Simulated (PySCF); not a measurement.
# Geometry relaxation, with input and output: CH$_{2}$AlCl$_{3}$O

The run: geometry relaxation of CH$_{2}$AlCl$_{3}$O. Method and program: PBE0-D3(BJ)/def2-SVPD geometry optimisation, gas phase (PySCF 2.14.0).

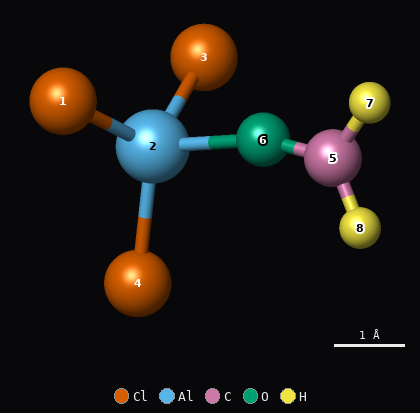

The starting structure (ball-and-stick view, seen at a tilt; atoms are numbered from 1 in the order of the input). Sticks mark near contacts.

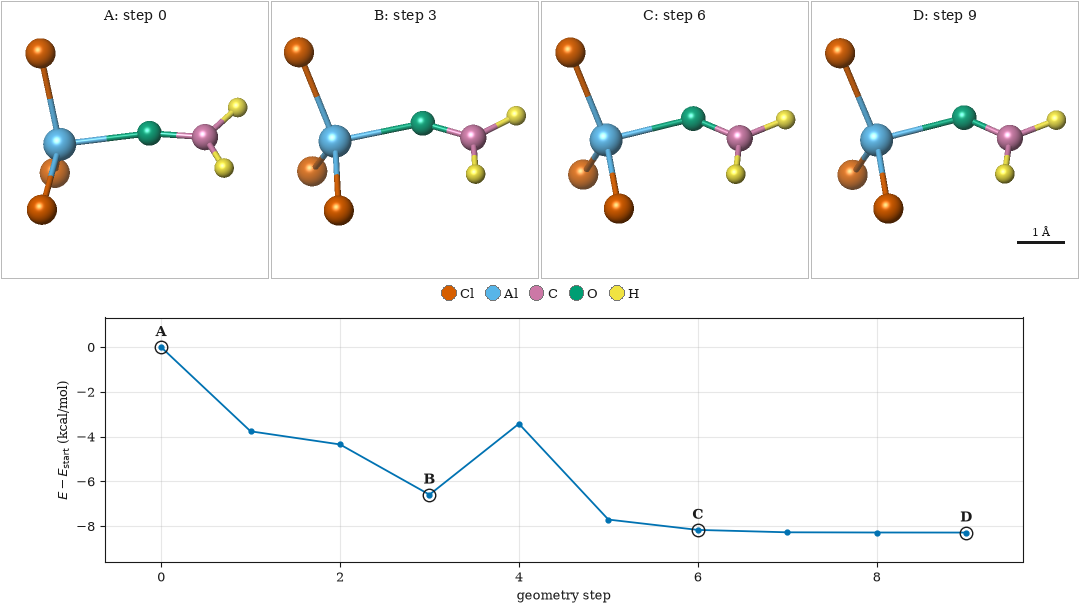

Frames of the relaxation (ball-and-stick view, seen at a tilt) above the curves, on which the letters mark them (steps are counted from 0).

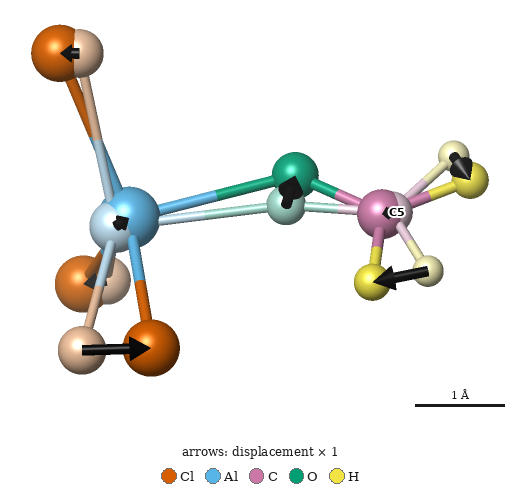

Start (faint) and end (solid) with the displacements as black arrows, at true length (ball-and-stick view, seen at a tilt). The two geometries are laid on each other by the best rigid fit. The energy falls by 8.28 kcal/mol in 9 geometry steps. The largest force component goes from 1.3 to 0.013 eV/Å. Cl4 moves most after the best rigid fit: 0.78 Å. Largest moves by element: Cl 0.78 Å, H 0.64 Å, O 0.48 Å, Al 0.19 Å, C 0.11 Å. Among the contacts that change: Al2–Cl4 2.048 → 2.137 Å, Al2–Cl3 2.067 → 2.111 Å, C5–H8 1.082 → 1.106 Å, Al2–O6 1.938 → 1.958 Å. Among the angles that change: Al2–O6–C5 164.3° → 128.0°, Cl4–Al2–O6 106.1° → 99.2°, Cl3–Al2–O6 94.3° → 101.0°. (Atoms are counted from 1 in the order of the input.)

These pictures come from the run below.

Input
```
{"job": {"xc": "PBE0", "basis": "def2-SVPD", "d3": "d3bj", "grid": 2, "kind": "geom", "shake": 0.01}, "charge": 0, "multiplicity": 1, "parts": [{"atoms": "0-3", "charge": 0, "multiplicity": 1}, {"atoms": "4-7", "charge": 0, "multiplicity": 1}]}
Cl     1.985662     0.961329    -0.001569
Al     0.093410     0.216313    -0.405391
Cl    -1.613723     1.097210     0.357153
Cl     0.031022    -1.798816    -0.765101
C     -0.171019     1.300287    -3.324545
O     -0.058567     1.076615    -2.135494
H     -0.166487     2.338385    -3.684314
H     -0.251312     0.514059    -4.064087
```

The first line tells a small driver script what to run in PySCF; the rest is the geometry in Å.

Launched with:
```bash
OMP_NUM_THREADS=1 python <driver script> task.json out
```

The program's output
```
step   0  E = -1736.51969721  max force = 0.025563
step   1  E = -1736.52568641  max force = 0.006072
step   2  E = -1736.52662177  max force = 0.009588
step   3  E = -1736.53019607  max force = 0.011952
step   4  E = -1736.52514909  max force = 0.014243
step   5  E = -1736.53196956  max force = 0.008997
step   6  E = -1736.53270564  max force = 0.003233
step   7  E = -1736.53287597  max force = 0.001644
step   8  E = -1736.53289011  max force = 0.000684
step   9  E = -1736.53289429  max force = 0.000253
optimisation converged
```

Trajectory as extended XYZ (Å, eV, eV/Å), 10 frames, from step=0 to step=9
```
8
Properties=species:S:1:pos:R:3:forces:R:3 step=0 energy=-47253.10781
Cl    1.9857    0.9613   -0.0016    0.7706   0.3364   0.3362
Al    0.0934    0.2163   -0.4054    0.0900   0.5502  -0.4492
Cl   -1.6137    1.0972    0.3572   -0.7647   0.3599   0.5387
Cl    0.0310   -1.7988   -0.7651   -0.0984  -1.3145  -0.2434
C    -0.1710    1.3003   -3.3245    0.2641   0.3101   1.1050
O    -0.0586    1.0766   -2.1355   -0.1063   0.2807  -0.8598
H    -0.1665    2.3384   -3.6843   -0.0463   0.2545  -0.0195
H    -0.2513    0.5141   -4.0641   -0.1089  -0.7772  -0.4080
8
Properties=species:S:1:pos:R:3:forces:R:3 step=1 energy=-47253.27079
Cl    2.0054    0.9963    0.0934    0.0437   0.0072   0.0623
Al    0.0949    0.2532   -0.4247    0.0251   0.1276  -0.1274
Cl   -1.6155    1.1108    0.4713   -0.0465  -0.0099   0.0711
Cl    0.0063   -1.8019   -0.8898   -0.0327  -0.1503  -0.0916
C    -0.1654    1.2831   -3.3375    0.0392  -0.0904  -0.2720
O    -0.0577    1.1610   -2.1429    0.0203   0.2086   0.3122
H    -0.1737    2.2950   -3.7839   -0.0273  -0.0021  -0.0019
H    -0.2454    0.4080   -4.0093   -0.0218  -0.0906   0.0472
8
Properties=species:S:1:pos:R:3:forces:R:3 step=2 energy=-47253.29624
Cl    2.0025    0.9901    0.1354    0.0033  -0.0179   0.0180
Al    0.0965    0.2678   -0.4349    0.0235   0.0661  -0.0528
Cl   -1.6048    1.0987    0.5079   -0.0204  -0.0241   0.0182
Cl   -0.0026   -1.7751   -0.9725   -0.0206  -0.0769  -0.0823
C    -0.1610    1.2840   -3.3337   -0.0622  -0.4682  -0.1911
O    -0.0529    1.2050   -2.1333    0.0463   0.4930   0.1757
H    -0.1828    2.2664   -3.8410    0.0200   0.0363   0.1295
H    -0.2460    0.3686   -3.9512    0.0101  -0.0083  -0.0151
8
Properties=species:S:1:pos:R:3:forces:R:3 step=3 energy=-47253.39350
Cl    1.9846    0.9685    0.2610   -0.0796  -0.0744  -0.1521
Al    0.0998    0.3377   -0.4848    0.0060  -0.1227   0.2171
Cl   -1.5655    1.0581    0.6169    0.0359  -0.0833  -0.1450
Cl   -0.0377   -1.6331   -1.2981    0.0060   0.1262  -0.0089
C    -0.1546    1.2436   -3.3101   -0.1370  -0.6146   0.2675
O    -0.0410    1.3751   -2.1072    0.0610   0.6083  -0.1790
H    -0.2019    2.1344   -3.9618    0.0505  -0.0234   0.0556
H    -0.2347    0.2211   -3.7394    0.0572   0.1839  -0.0552
8
Properties=species:S:1:pos:R:3:forces:R:3 step=4 energy=-47253.25616
Cl    1.9731    0.9161    0.3089   -0.1127  -0.1522  -0.2322
Al    0.0981    0.4384   -0.5711    0.0000   0.0016   0.6683
Cl   -1.5482    0.9792    0.6630    0.0846  -0.1364  -0.2604
Cl   -0.0880   -1.3475   -1.7710    0.0874  -0.5760   0.7324
C    -0.1451    1.1728   -3.2020   -0.1546   0.1264  -0.3084
O    -0.0293    1.6234   -2.0707    0.0266   0.1483  -0.3168
H    -0.2199    1.8559   -4.0635    0.0467   0.1675   0.0910
H    -0.1919    0.0671   -3.3169    0.0220   0.4209  -0.3738
8
Properties=species:S:1:pos:R:3:forces:R:3 step=5 energy=-47253.44176
Cl    1.9876    0.9430    0.2781   -0.0946  -0.0940  -0.1545
Al    0.0993    0.3854   -0.5157   -0.0092  -0.1118   0.3096
Cl   -1.5672    1.0205    0.6375    0.0745  -0.1034  -0.1680
Cl   -0.0622   -1.5003   -1.5281    0.0281   0.0376   0.1409
C    -0.1501    1.2103   -3.2576   -0.1175  -0.3984   0.2033
O    -0.0341    1.4992   -2.0793    0.0340   0.4627  -0.2949
H    -0.2103    2.0090   -4.0160    0.0425   0.0302   0.0577
H    -0.2139    0.1382   -3.5423    0.0421   0.1771  -0.0942
8
Properties=species:S:1:pos:R:3:forces:R:3 step=6 energy=-47253.46179
Cl    2.0210    0.9310    0.2042   -0.0647  -0.0361  -0.0024
Al    0.0997    0.3831   -0.4925   -0.0240  -0.0897  -0.0001
Cl   -1.6118    1.0075    0.5848    0.0786  -0.0413  -0.0145
Cl   -0.0570   -1.5106   -1.4824    0.0171   0.0142   0.0886
C    -0.1533    1.2124   -3.2399   -0.0013  -0.0039   0.1258
O    -0.0343    1.5122   -2.0655   -0.0086   0.1662  -0.1473
H    -0.2098    2.0194   -3.9887   -0.0004  -0.0041  -0.0397
H    -0.2053    0.1504   -3.5434    0.0031  -0.0053  -0.0104
8
Properties=species:S:1:pos:R:3:forces:R:3 step=7 energy=-47253.46642
Cl    2.0143    0.9207    0.2036    0.0152  -0.0042   0.0025
Al    0.0983    0.3876   -0.5052   -0.0124  -0.0576   0.0017
Cl   -1.6003    0.9922    0.5938    0.0031  -0.0055   0.0001
Cl   -0.0558   -1.5119   -1.4802    0.0090   0.0416   0.0350
C    -0.1571    1.2166   -3.2374    0.0488   0.0845  -0.0385
O    -0.0365    1.5467   -2.0719   -0.0240  -0.0071   0.0274
H    -0.2156    2.0043   -4.0068   -0.0188  -0.0027  -0.0280
H    -0.1983    0.1494   -3.5194   -0.0211  -0.0491  -0.0003
8
Properties=species:S:1:pos:R:3:forces:R:3 step=8 energy=-47253.46681
Cl    2.0165    0.9189    0.2019    0.0157   0.0044   0.0010
Al    0.0994    0.3846   -0.5028   -0.0051  -0.0352  -0.0075
Cl   -1.5982    0.9905    0.5958   -0.0051   0.0040   0.0040
Cl   -0.0521   -1.5195   -1.4627    0.0025   0.0297  -0.0001
C    -0.1570    1.2216   -3.2421   -0.0050  -0.0034  -0.0078
O    -0.0378    1.5432   -2.0741   -0.0047   0.0115   0.0036
H    -0.2163    2.0114   -4.0102    0.0006   0.0001   0.0033
H    -0.2055    0.1548   -3.5293    0.0011  -0.0112   0.0035
8
Properties=species:S:1:pos:R:3:forces:R:3 step=9 energy=-47253.46692
Cl    2.0202    0.9175    0.1987    0.0055   0.0023   0.0009
Al    0.1007    0.3860   -0.5033   -0.0007  -0.0130  -0.0042
Cl   -1.5971    0.9880    0.5975    0.0010   0.0029   0.0043
Cl   -0.0521   -1.5131   -1.4710    0.0023   0.0066   0.0025
C    -0.1582    1.2208   -3.2397   -0.0128  -0.0110  -0.0011
O    -0.0387    1.5478   -2.0730   -0.0027   0.0025  -0.0109
H    -0.2191    2.0066   -4.0118    0.0032   0.0014   0.0073
H    -0.2067    0.1518   -3.5208    0.0042   0.0084   0.0011
```

Summary

| quantity | value |
| --- | --- |
| outcome | converged |
| total energy | −1736.532894 hartree |
| dipole moment | 6.48 D |
| point group | Cs |
| hardware | 1 CPU thread, shared host |
| wall time | 75 s |
| peak memory | 0.82 GiB |

Hardware used: one thread of Intel Xeon 6975P-C. The machine was shared with other jobs.
